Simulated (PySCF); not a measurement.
C₄H₇BO₂Si

```csv
atom,x (Å),y (Å),z (Å)
C,3.5785,0.1757,-0.0608
C,2.4682,0.0016,0.3677
Si,0.7305,-0.2134,1.0115
B,-0.3738,1.4031,0.7783
O,-1.5147,1.2748,0.1024
C,-2.0174,0.0437,-0.3753
C,-0.9396,-0.8778,-0.9474
O,-0.0458,-1.3039,0.0290
H,4.5549,0.3159,-0.4290
H,0.8045,-1.0136,2.2382
H,-0.1508,2.5162,1.0855
H,-2.7537,0.2773,-1.1510
H,-2.5200,-0.4740,0.4503
H,-0.4052,-0.3517,-1.7497
H,-1.4201,-1.7659,-1.3716
```

Geometry: GFN2-xTB.

The calculation used PBE0/pcSseg-1, SCF density, gas phase, non-relativistic in PySCF.

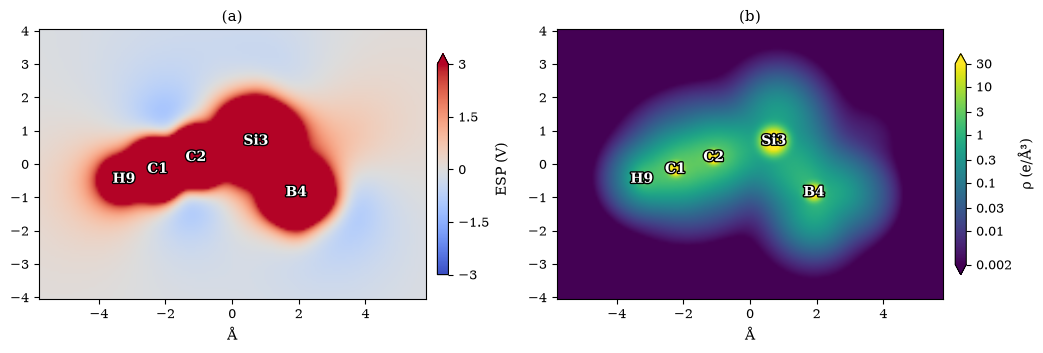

Figure 1. (a) electrostatic potential; (b) total electron density on the plane of atoms C2, Si3 and B4.

What do the fields say about this system?

- Atoms in the plane: C, Si, B and H.
- C–C (1.20 Å): the density is about 2.8 e/Å³ at the midpoint.
- C–Si (1.87 Å): ρ is about 0.9 e/Å³ halfway.
- Si–B (1.97 Å): the density is about 0.86 e/Å³ at the midpoint.
- C–H (1.05 Å): the density is about 2.1 e/Å³ at the midpoint.
- In this plane, outside the dense part of the molecule, the potential is most negative (−1.0 V) near C2.

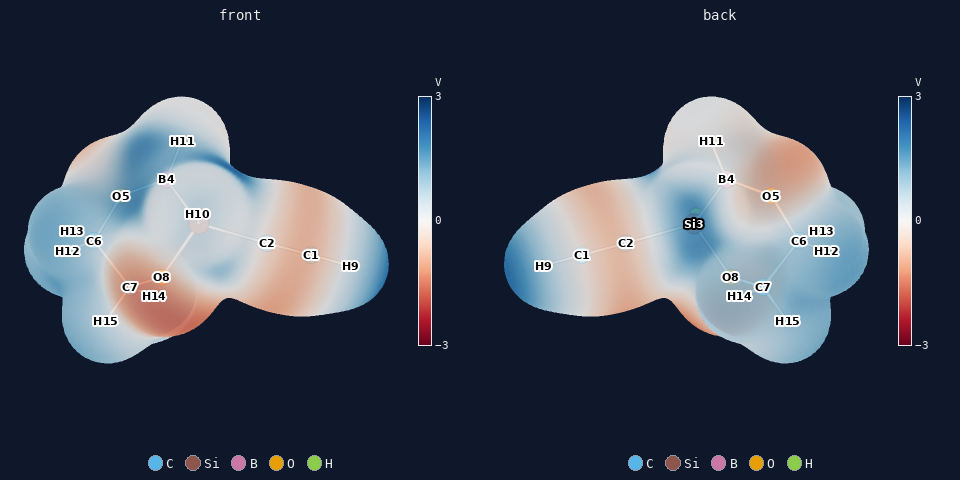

Figure 2. The molecular electrostatic potential painted on the density surface at 0.004 e/bohr³, seen from the front and from behind; red is negative and blue positive.

Describe the electrostatic potential map.

The most negative region (about −1.7 V) lies over O8, the most positive (about +2.3 V) over Si3. O8 is a likely acceptor of a hydrogen bond.

What dipole moment does the calculation give?

Its dipole moment is 1.43 D.

The PBE0/pcSseg-1 NMR shielding run behind this (15 atoms in its input) needed 58 s of wall time on one thread of Arm Neoverse N1, with a peak memory of 0.81 GiB. The host was shared with other jobs.
